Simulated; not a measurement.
# Gaps and forces of random alloy of the monolayer 2H MoS2-MoSe2 line, x = 0.12 (75 atoms) up the ladder of functionals, part 2 of 2

What does exact exchange change in random alloy of the monolayer 2H MoS2-MoSe2 line, x = 0.12 (75 atoms)?

Kohn-Sham DFT, PBE, PAW (set soft_2), plane waves.

The cell: 25 Mo, 44 S and 6 Se. The host structure and its lattice constant were typed by rule, without a check against the phase diagram. The Brillouin zone is sampled at Γ only, in a cell whose shortest periodic width is 14 Å.

So far. Step 3 (Functional HSE06): Forces differ from the reference by 254 meV/Å r.m.s., 36 % of their size; the gap by +0.61 eV. It took 9.6 min and 29 cycles; the reference's time can't be set against it, since the two runs asked for unlike analyses.

## Step 4: Functional LDA

LDA has no gradient correction and tends to overbind.

This step: Kohn-Sham DFT, LDA, PAW (set soft_2), plane waves.

File input.yaml:

```yaml
crystal:
  lattice:
    - [15.9875, 0.0, 0.0]
    - [-7.99375, 13.84558, 0.0]
    - [0.0, 0.0, 18.5]
  atoms:
    [... the 75 atom lines of step 2 ...]
kpoints:
  mp_grid: { grid: [1, 1, 1] }
hamiltonian:
  xc: lda
scf:
  occupations: { method: fixed }
output:
  forces: true
  populations: true
  dos:
    method: { smearing: { sigma: 0.08 } }
    de: 0.1
    projected: { site_lists: { Mo: [Mo], S: [S], Se: [Se] } }
  eigenvalues: true
```

Started as:

```console
$ dft run input.yaml --threads 8 --pin off --max-ram 15872MiB --backend cpu --events-out ev --progress --plain --runs-dir out
```

Numbers of over 12 decimals in the logs are rounded to 6 here.

What it wrote:

```text
[...]
Crystal: 75 atoms, lattice volume = 4095.090 Å³
Basis set: ecut = 420 eV, 80065 PW (Γ)
Bands: 430, of which v1, the nominal top of the filled ones, is band 355 counted from 1 (354 counted from 0)
Symmetry: 1 space group operations
[...]
k-points: 1
[...]
SCF iter   1: F=—  HF=-191695.907183 eV  |F-HF|=—  |Δ(HF+E_count)|=         —  Δρ=4.48e-3  dr2=7.24e-1  ethr=1.77e-3  ⟨swp⟩=6.0  Hψ=1595  notcnv=0  defer=59
[...]
SCF iter  12: F=—  HF=-191695.918015 eV  |F-HF|=—  |Δ(HF+E_count)|=   2.22e-7  Δρ=1.50e-6  dr2=2.80e-7  ethr=9.32e-11  ⟨swp⟩=2.0  Hψ=539  notcnv=0  defer=51
SCF iter  13: F=-191695.918015 eV  HF=-191695.918015 eV  |F-HF|=3.99e-9  |Δ(HF+E_count)|=   9.90e-9  Δρ=5.30e-7  dr2=3.23e-8  ethr=1.41e-11  ⟨swp⟩=13.0  Hψ=2143  notcnv=0
SCF 1 converged in 13 iterations: F = -191695.918015 eV  dr2 = 3.23e-8
[...]
SCF converged after 13 iterations
Free energy (F): -191695.918015 eV
[...]
Internal energy: -191695.918015 eV  (E = F + TS)
E sigma→0 (E₀):  -191695.918015 eV
Fermi energy:    -0.723837 eV
[...]
Σ components = -191695.918015   (vs F -191695.918015, Δ=0.00e0)
--- Forces (eV/Å), atoms counted from 1 ---
  atom   1  Mo    -0.62807125     0.16812893    -0.27073440
  atom   2  S      0.10924918    -0.15495538     0.02121626
  atom   3  S     -0.12769586     0.18169175     0.86954284
  atom   4  Mo    -0.82007937    -1.00384113     1.97352953
[...]
atom  75  S     -0.25648970    -0.20110083     1.36685460
  max |Σ_I F_I| component: 1.40e-3 eV/Å
--- Band table (eV) ---
[...]
--- Löwdin populations: 75 sites ---
  site symbol       q [e]
     0     Mo     13.6747
     1      S      6.0414
     2      S      6.0771
[...]
74      S      6.0721
  spilling = 0.006974 (of n_electrons = 710.000000)
```

Wall time 34 s (8 threads of Arm Neoverse V2, shared host); peak memory 4.6 GiB.

Forces differ from the reference by 291 meV/Å r.m.s., 42 % of their size; the gap by -0.018 eV.

## Step 5: Functional PBEsol

PBEsol restores the gradient expansion of exchange for slowly varying densities and usually gives shorter bonds in solids than PBE.

This step: Kohn-Sham DFT, PBEsol, PAW (set soft_2), plane waves.

input.yaml, as its differences from that of step 4:

```diff
@@ -10,3 +10,3 @@
 hamiltonian:
-  xc: lda
+  xc: pbesol
 scf:
```

What it wrote:

```text
[...]
Crystal: 75 atoms, lattice volume = 4095.090 Å³
Basis set: ecut = 420 eV, 80065 PW (Γ), exchange–correlation on 216×216×250 points (8 copies of the dense FFT grid, shifted against one another)
Bands: 430, of which v1, the nominal top of the filled ones, is band 355 counted from 1 (354 counted from 0)
Symmetry: 1 space group operations
[...]
k-points: 1
[...]
SCF iter   1: F=—  HF=-193984.386840 eV  |F-HF|=—  |Δ(HF+E_count)|=         —  Δρ=3.89e-3  dr2=6.76e-1  ethr=1.77e-3  ⟨swp⟩=6.0  Hψ=1595  notcnv=0  defer=61
[...]
SCF iter  13: F=—  HF=-193984.469231 eV  |F-HF|=—  |Δ(HF+E_count)|=  2.04e-10  Δρ=1.15e-6  dr2=1.00e-7  ethr=7.41e-11  ⟨swp⟩=2.0  Hψ=540  notcnv=0  defer=51
SCF iter  14: F=-193984.469231 eV  HF=-193984.469231 eV  |F-HF|=4.57e-8  |Δ(HF+E_count)|=   4.73e-8  Δρ=5.80e-7  dr2=1.45e-8  ethr=1.41e-11  ⟨swp⟩=14.0  Hψ=1963  notcnv=0
SCF 1 converged in 14 iterations: F = -193984.469231 eV  dr2 = 1.45e-8
[...]
SCF converged after 14 iterations
Free energy (F): -193984.469231 eV
[...]
Internal energy: -193984.469231 eV  (E = F + TS)
E sigma→0 (E₀):  -193984.469231 eV
Fermi energy:    -0.535678 eV
[...]
Σ components = -193984.469231   (vs F -193984.469231, Δ=0.00e0)
--- Forces (eV/Å), atoms counted from 1 ---
  atom   1  Mo    -0.64386156     0.17029362    -0.27987287
  atom   2  S      0.11005179    -0.15753306     0.27577602
  atom   3  S     -0.12758942     0.18870431     0.63212189
  atom   4  Mo    -0.84115859    -1.02468423     2.01679987
[...]
atom  75  S     -0.26314350    -0.20657273     1.13472671
  max |Σ_I F_I| component: 3.15e-5 eV/Å
--- Band table (eV) ---
[...]
--- Löwdin populations: 75 sites ---
  site symbol       q [e]
     0     Mo     13.6707
     1      S      6.0422
     2      S      6.0783
[...]
74      S      6.0731
  spilling = 0.007067 (of n_electrons = 710.000000)
```

Wall time 35 s (8 threads); peak memory 5 GiB; 4.5 min of CPU time.

Forces differ from the reference by 175 meV/Å r.m.s., 25 % of their size; the gap by -0.005 eV.

## Step 6: The ladder side by side

Differences are against the plane-wave reference (Kohn-Sham DFT, PBE, PAW (set soft_2), plane waves), whose r.m.s. force component is 0.699 eV/Å. Times are for 8 threads of Arm Neoverse V2, shared host. The reference's time includes grids, which some other runs skip.

| run | Δ force, r.m.s. (meV/Å) | share of r.m.s. force (%) | Δ gap (eV) | cycles | time | host memory (GiB) |
| --- | --- | --- | --- | --- | --- | --- |
| reference | - | - | - | 12 | 36 s | 5.0 |
| functional HSE06 | 254 | 36.3 | 0.613 | 29 | 9.6 min | 12 |
| functional LDA | 291 | 41.6 | -0.0176 | 13 | 34 s | 4.6 |
| functional PBEsol | 175 | 25.0 | -0.005 | 14 | 35 s | 5.0 |

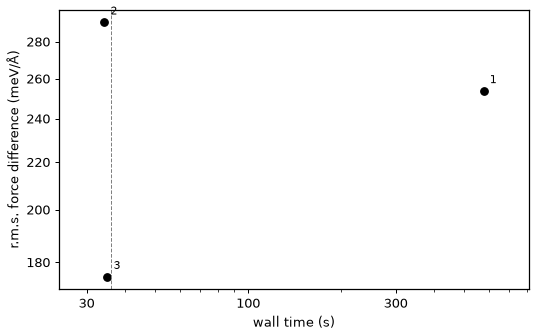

Force difference from the reference against wall time; the dashed line marks the reference's time. Points: 1 functional HSE06; 2 functional LDA; 3 functional PBEsol.

## Step 7: The reference in detail

With the settings judged, the reference run is read for its physics.

Length of the force by element:

| element | coordination | atoms | mean length of the force (eV/Å) | spread | least | most |
| --- | --- | --- | --- | --- | --- | --- |
| Mo | all | 25 | 1.28 | 0.754 | 0.337 | 3.38 |
| S | all | 44 | 0.529 | 0.232 | 0.120 | 0.974 |
| Se | all | 6 | 2.58 | 0.197 | 2.27 | 2.87 |

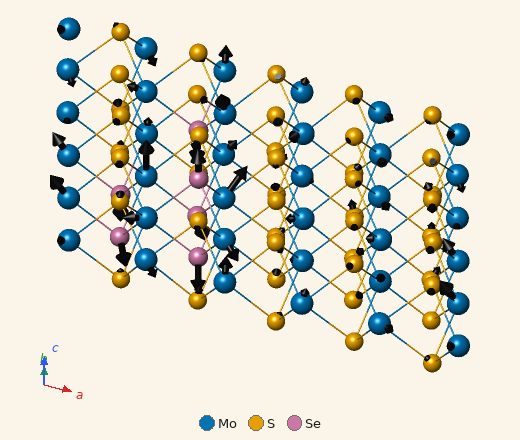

Forces as arrows; the longest in the cell is 3.38 eV/Å. Bonds to atoms that aren't drawn are left out. Some periodic images of atoms are drawn too.

Löwdin charges by element (they lack the spilled electrons, 0.066 e an atom on average):

| element | coordination | atoms | mean charge (e) | spread | least | most |
| --- | --- | --- | --- | --- | --- | --- |
| Mo | all | 25 | 0.325 | 0.0335 | 0.245 | 0.355 |
| S | all | 44 | -0.0813 | 0.0125 | -0.108 | -0.0527 |
| Se | all | 6 | 0.0617 | 0.0127 | 0.0452 | 0.0825 |

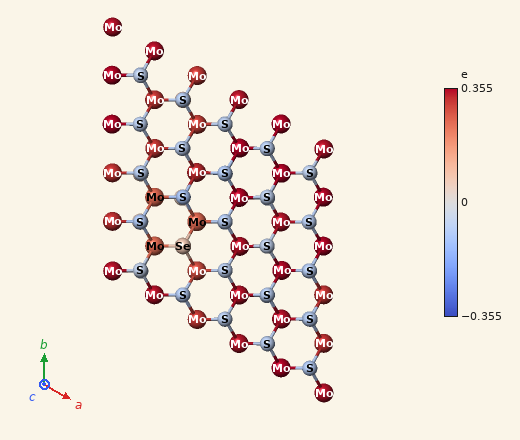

Atoms coloured by Löwdin charge. Bonds to atoms that aren't drawn are left out. Some periodic images of atoms are drawn too.

Charge against the make-up of the first shell:

| Se neighbours of Mo | atoms | mean charge (e) |
| --- | --- | --- |
| 0 | 14 | 0.349 |
| 1 | 7 | 0.316 |
| 2 | 1 | 0.288 |
| 3 | 3 | 0.249 |

States in the cell by windows of 1 eV, zero at the Fermi level; the larger projections on atomic orbitals stand beside the total:

| from (eV) | to (eV) | total | S p | Mo d | Se p |
| --- | --- | --- | --- | --- | --- |
| -10 | -6 | 0.0 | 0.0 | 0.0 | 0.0 |
| -6 | -5 | 38.2 | 20.0 | 10.8 | 4.1 |
| -5 | -4 | 46.9 | 26.8 | 14.9 | 2.7 |
| -4 | -3 | 77.6 | 41.7 | 23.1 | 5.0 |
| -3 | -2 | 58.8 | 31.9 | 21.2 | 3.5 |
| -2 | -1 | 70.7 | 47.4 | 14.9 | 5.5 |
| -1 | 0 | 56.7 | 16.9 | 34.0 | 3.2 |
| 0 | 1 | 1.2 | 0.4 | 0.7 | 0.1 |
| 1 | 2 | 10.3 | 2.9 | 6.6 | 0.2 |
| 2 | 3 | 101.5 | 29.7 | 62.3 | 3.3 |

The curve was stored every 0.10 eV, coarse against its broadening of 0.08 eV, so these counts are rough.

With fixed occupations the program's Fermi level is the highest filled level; weight inside the gap is the broadening of levels at its edges.

Between -26 and -10 eV lie 100 more states.

The stored curve holds about 450 of the 710 electrons; the rest, give or take the few that broadening carries across the Fermi level, lie in deeper levels below its range.

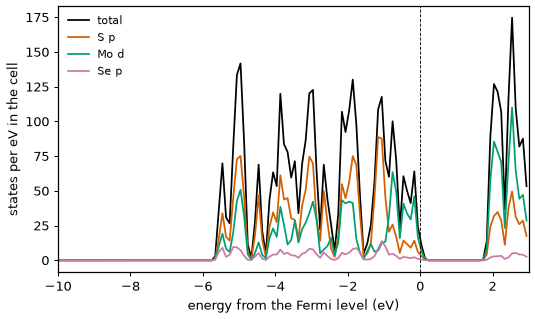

Total and projected density of states, with the broadening of the input.

The levels nearest the highest filled one (over half full), pooled over k-points and spins:

| level less the highest filled one (eV) | occupation |
| --- | --- |
| -0.214 | 2 |
| -0.188 | 2 |
| -0.167 | 2 |
| -0.161 | 2 |
| -0.132 | 2 |
| 0 | 2 |
| 1.93 | 0 |
| 1.94 | 0 |
| 1.97 | 0 |
| 1.97 | 0 |
| 1.98 | 0 |
| 2.00 | 0 |

Planar average of the electrostatic potential energy along the normal, with the Fermi level as zero, after a running mean with a triangular window 4 Å wide at its base:

| height (Å) | potential energy (eV) |
| --- | --- |
| 0.0 | 5.91 |
| 0.7 | 5.90 |
| 1.5 | 5.89 |
| 2.2 | 5.89 |
| 3.0 | 5.88 |
| 3.7 | 5.87 |
| 4.4 | 5.84 |
| 5.2 | 5.54 |
| 5.9 | 4.05 |
| 6.7 | 1.04 |
| 7.4 | -3.34 |
| 8.1 | -7.63 |
| 8.9 | -10.41 |
| 9.5 | -10.72 |
| 10.2 | -8.34 |
| 11.0 | -4.31 |
| 11.7 | 0.32 |
| 12.4 | 3.65 |
| 13.2 | 5.46 |
| 13.9 | 5.89 |
| 14.7 | 5.93 |
| 15.4 | 5.93 |
| 16.1 | 5.92 |
| 16.9 | 5.92 |
| 17.6 | 5.91 |
| 18.4 | 5.91 |

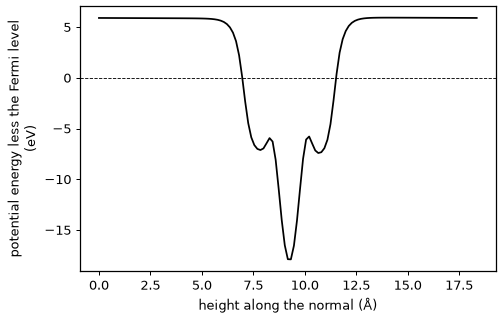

Planar average of the electrostatic potential energy; the dashed line is the Fermi level.

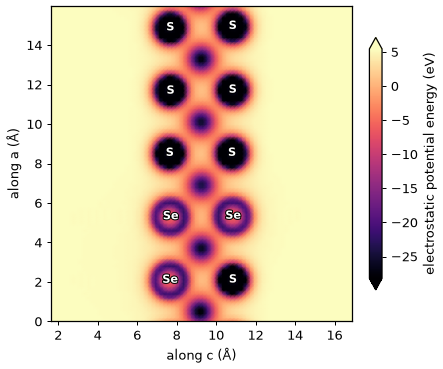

Electrostatic potential energy in the ca plane at fractional y = 0.263, with atoms of S and Se within 0.2 Å of it. With pseudopotentials it is smooth inside the atoms' cores, unlike the true potential. The far vacuum is left out of the map.

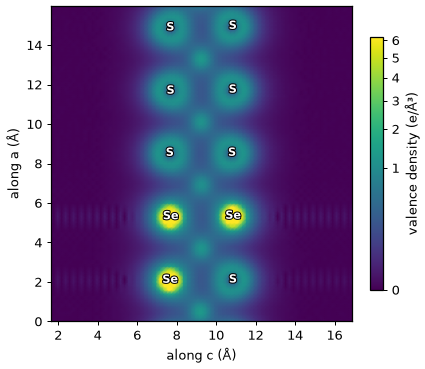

Valence density in the ca plane at fractional y = 0.263, with atoms of S and Se within 0.2 Å of it. It is the smooth field of the valence electrons, not physical close to the nuclei. The colour scale is stretched toward low values. The far vacuum is left out of the map.

Mean Löwdin charges: Mo +0.33, S -0.08, Se +0.06 e (they miss 0.69 % of the electrons, so they add up to more than the cell's charge). Charges this small depend on the projection, at times even in sign. The charge on Mo changes by -0.033 e for each Se neighbour that takes the place of another kind, on average. The largest share in the top eV of filled states is Mo d (61 % of the projected weight), and in the lowest eV of empty states Mo d (64 % of the projected weight). The potential stands 5.93 eV above the highest filled level over the upper face and 5.88 eV under the lower one, a reading of the ionisation potential at this level on the run's k-points, but a rough one: there is no dipole correction, and the values are taken inside the vacuum, not at the faces.

## Step 8: Local order

Bonds and neighbours are counted at the geometry of the runs.

Normalised to the volume that the atoms fill. g(r), total and by pair (bins of 0.2 Å):

| r (Å) | total | S-S | S-Mo | S-Se | Mo-Mo | Mo-Se | Se-Se |
| --- | --- | --- | --- | --- | --- | --- | --- |
| 2.30 | 0.55 | 0.00 | 1.26 | 0.00 | 0.00 | 1.09 | 0.00 |
| 2.50 | 3.60 | 0.00 | 8.10 | 0.00 | 0.00 | 8.25 | 0.00 |
| 2.70 | 0.00 | 0.00 | 0.00 | 0.00 | 0.00 | 0.00 | 0.00 |
| 2.90 | 0.00 | 0.00 | 0.00 | 0.00 | 0.00 | 0.00 | 0.00 |
| 3.10 | 2.35 | 3.99 | 0.00 | 1.91 | 6.45 | 0.00 | 12.70 |
| 3.30 | 1.67 | 2.52 | 0.00 | 3.19 | 4.38 | 0.00 | 2.46 |
| 3.50 | 0.00 | 0.00 | 0.00 | 0.00 | 0.00 | 0.00 | 0.00 |
| 3.70 | 0.00 | 0.00 | 0.00 | 0.00 | 0.00 | 0.00 | 0.00 |
| 3.90 | 0.40 | 0.00 | 0.88 | 0.00 | 0.00 | 1.17 | 0.00 |
| 4.10 | 1.12 | 0.00 | 2.56 | 0.00 | 0.00 | 2.26 | 0.00 |
| 4.30 | 0.00 | 0.00 | 0.00 | 0.00 | 0.00 | 0.00 | 0.00 |
| 4.50 | 1.21 | 2.74 | 0.00 | 2.77 | 0.00 | 0.00 | 2.50 |
| 4.70 | 0.00 | 0.00 | 0.00 | 0.00 | 0.00 | 0.00 | 0.00 |
| 4.90 | 0.00 | 0.00 | 0.00 | 0.00 | 0.00 | 0.00 | 0.00 |
| 5.10 | 1.85 | 0.00 | 4.17 | 0.00 | 0.00 | 4.07 | 0.00 |
| 5.30 | 0.02 | 0.00 | 0.03 | 0.00 | 0.00 | 0.11 | 0.00 |
| 5.50 | 1.18 | 1.75 | 0.00 | 1.82 | 3.56 | 0.00 | 1.68 |
| 5.70 | 0.02 | 0.05 | 0.00 | 0.00 | 0.05 | 0.00 | 0.00 |
| 5.90 | 0.00 | 0.00 | 0.00 | 0.00 | 0.00 | 0.00 | 0.00 |
| 6.10 | 0.00 | 0.00 | 0.00 | 0.00 | 0.00 | 0.00 | 0.00 |
| 6.30 | 1.00 | 1.78 | 0.00 | 2.28 | 1.56 | 0.00 | 0.63 |
| 6.50 | 0.50 | 0.91 | 0.00 | 0.55 | 1.15 | 0.00 | 1.24 |
| 6.70 | 0.05 | 0.00 | 0.12 | 0.00 | 0.00 | 0.07 | 0.00 |
| 6.90 | 1.00 | 0.00 | 2.24 | 0.00 | 0.00 | 2.29 | 0.00 |
| 7.10 | 0.48 | 1.06 | 0.00 | 1.16 | 0.00 | 0.00 | 0.51 |
| 7.30 | 0.01 | 0.02 | 0.00 | 0.00 | 0.00 | 0.00 | 0.00 |
| 7.50 | 0.41 | 0.00 | 0.93 | 0.00 | 0.00 | 0.96 | 0.00 |
| 7.70 | 0.02 | 0.00 | 0.04 | 0.00 | 0.00 | 0.00 | 0.00 |

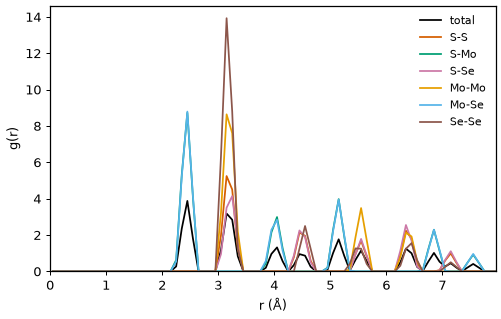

Pair distribution functions, lightly smoothed.

Bonds by pair of elements; cutoffs follow the first minimum of g(r), held within bounds set by covalent radii, and pairs that aren't listed don't count as bonded:

| pair A-B | cutoff (Å) | bonds | mean length (Å) | spread (Å) | shortest (Å) | B about A | A about B |
| --- | --- | --- | --- | --- | --- | --- | --- |
| S-Mo | 3.03 | 132 | 2.43 | 0.026 | 2.37 | 3 | 5.28 |
| Mo-Se | 3.21 | 18 | 2.43 | 0.026 | 2.39 | 0.72 | 3 |

How many atoms have how many bonded neighbours:

| element | mean | 3 | 6 |
| --- | --- | --- | --- |
| Mo | 6 | 0 | 25 |
| S | 3 | 44 | 0 |
| Se | 3 | 6 | 0 |

First main peaks of g(r), for some of the pairs, lie near 3.19 Å (S-S), 2.43 Å (S-Mo), 3.20 Å (S-Se), 3.20 Å (Mo-Mo), 2.43 Å (Mo-Se) and 3.18 Å (Se-Se). By these cutoffs all Mo atoms have 6, all S atoms have 3 and all Se atoms have 3 bonded neighbours.

Local excerpt of 13 atoms (numbers count through the whole input) about Mo19, whose charge lies farthest from its element's mean; x, y, z are measured from there.

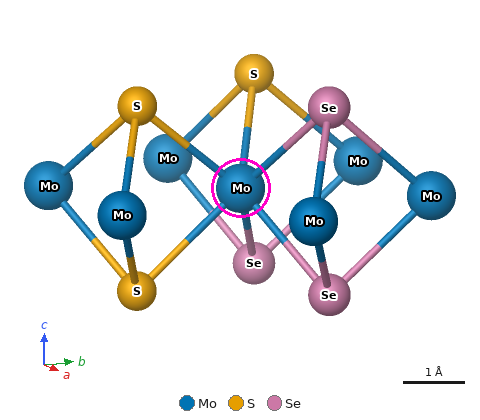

The atoms of the table, within 3.2 Å (arrows a, b, c point along x, y, z); some may hide others; the central atom is ringed.

| atom | x | y | z | distance (Å) | bonds | Löwdin charge (e) | Fx | Fy | Fz (eV/Å) |
| --- | --- | --- | --- | --- | --- | --- | --- | --- | --- |
| Mo19 | 0.00 | 0.00 | 0.00 | 0.00 | 6 | 0.25 | -0.91 | -1.34 | 0.39 |
| S2 | -0.02 | -1.84 | 1.52 | 2.38 | 3 | -0.05 | 0.11 | -0.17 | 0.65 |
| S5 | -1.60 | 0.90 | 1.58 | 2.43 | 3 | -0.09 | -0.14 | 0.16 | -0.63 |
| Se21 | 1.59 | 0.94 | -1.58 | 2.43 | 3 | 0.06 | 0.42 | -0.75 | -2.62 |
| Se20 | 1.62 | 0.92 | 1.58 | 2.44 | 3 | 0.07 | -0.17 | 0.18 | 2.25 |
| S3 | 0.04 | -1.87 | -1.59 | 2.46 | 3 | -0.09 | -0.13 | 0.19 | 0.27 |
| Se6 | -1.62 | 0.91 | -1.61 | 2.46 | 3 | 0.05 | 0.43 | 0.14 | -2.44 |
| Mo37 | 1.60 | 2.76 | -0.04 | 3.19 | 6 | 0.25 | 0.92 | 1.73 | 2.04 |
| Mo22 | -1.60 | 2.77 | -0.02 | 3.20 | 6 | 0.25 | 0.27 | -0.45 | 3.34 |
| Mo4 | -3.20 | 0.02 | -0.06 | 3.20 | 6 | 0.32 | -0.87 | -1.05 | 2.05 |
| Mo16 | 1.59 | -2.78 | 0.03 | 3.20 | 6 | 0.35 | 0.55 | 0.01 | -0.91 |
| Mo1 | -1.56 | -2.79 | -0.03 | 3.20 | 6 | 0.35 | -0.66 | 0.17 | -0.29 |
| Mo34 | 3.22 | -0.02 | 0.01 | 3.22 | 6 | 0.29 | 1.30 | -0.56 | -0.96 |

The column of bonds counts only the pairs S-Mo within 3.03 Å, Mo-Se within 3.21 Å; other neighbours, such as metal atoms beside each other in a compound, aren't counted, and periodic images can show an atom twice.

## Step 9: What came out

| Property | Result |
| --- | --- |
| free energy per atom | -2619.5811 eV/atom |
| r.m.s. force component | 0.6992 eV/Å |
| gap (highest filled to lowest empty level) | 1.93 eV |
| potential in mid-vacuum, over the Fermi level | 5.906 eV |
| wall time of the 4 DFT runs | 11 min |

In words: In order of size, the gap is 1.91 eV (LDA), 1.93 eV (PBEsol), 1.93 eV (PBE) and 2.54 eV (HSE06). Among the changes of functional, dispersion, potentials or spin set against this reference, functional LDA moves the forces most, by 291 meV/Å r.m.s. (42 %). The gap changes by +0.61 eV with HSE06.

The highest filled and lowest empty levels differ by 1.93 eV at Γ alone; the mesh holds the band edges only if they fold onto it, so the gap at this level can be narrower or closed, and states at the surface or the caps may set it. The potential stands 5.93 eV above the highest filled level over the upper face and 5.88 eV under the lower one, a reading of the ionisation potential at this level on the run's k-points, but a rough one: there is no dipole correction, and the values are taken inside the vacuum, not at the faces. By these cutoffs all Mo atoms have 6, all S atoms have 3 and all Se atoms have 3 bonded neighbours.

What to keep in mind: The geometry was built by rule, was displaced at random and isn't relaxed at this level: its force components are 0.70 eV/Å r.m.s.

[Logs are printed without paths, hosts, clocks, repeated set-up lines and the standing remarks that a program may print on its own settings, such as how far it seeks lower states.]

[Hosts, paths, dates, database ids (printed as entryN), source tags and the programs' standing remarks are cut or masked in the printed files.]
